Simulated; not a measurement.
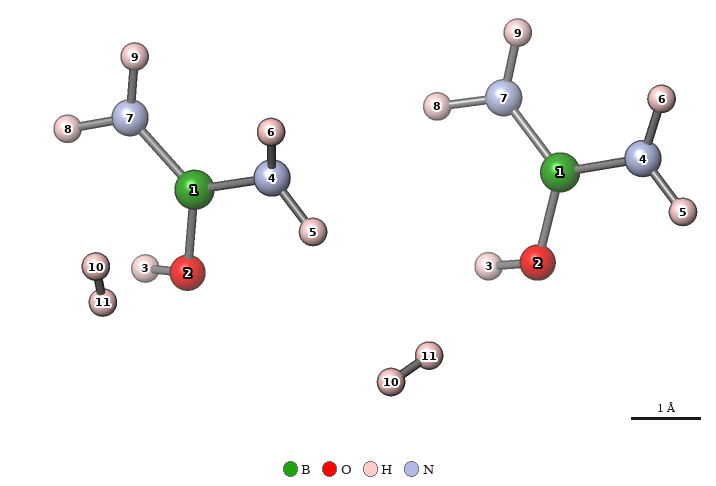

Two geometries of BN$_{2}$H$_{7}$O, drawn at one scale. One is the start of a relaxation, the other its converged end. The picture is a ball-and-stick view, seen at a tilt.

The calculation used RKS B3LYP/6-31G* in the program. Settings: no spin polarisation; force threshold 0.03 eV/Å; at most 50 steps.

Which one is relaxed?

Answer. The right one is the relaxed one. The run was meant to prepare an end point of a later path (reaction) calculation, from a guessed geometry; whether the relaxed structure still is that end point isn't judged here. After 16 accepted moves (17 points after the start) the energy has fallen by 0.272 eV. The largest force component goes from 1.2 to 0.026 eV/Å. The line search rejected the trial step at point 8 of the run, counted from 0. H10 moves most after the best rigid fit: 1.92 Å. By element the largest moves are H 1.92 Å, O 0.47 Å, N 0.41 Å, B 0.28 Å. Near-neighbour distances that change, for instance: H10–H11 0.707 → 0.744 Å, B1–O2 1.401 → 1.393 Å, B1–N7 1.429 → 1.433 Å. Bond angles that change, for instance: B1–N4–H6 120.6° → 124.4°. Cost: 45 s on 1 thread of Arm Neoverse V2 (shared host), peak memory 0.16 GiB.

Limits of the set-up: the start holds two separate molecules, 2.2 Å apart at their closest, whose relative position is a soft coordinate and is computed without a dispersion correction.
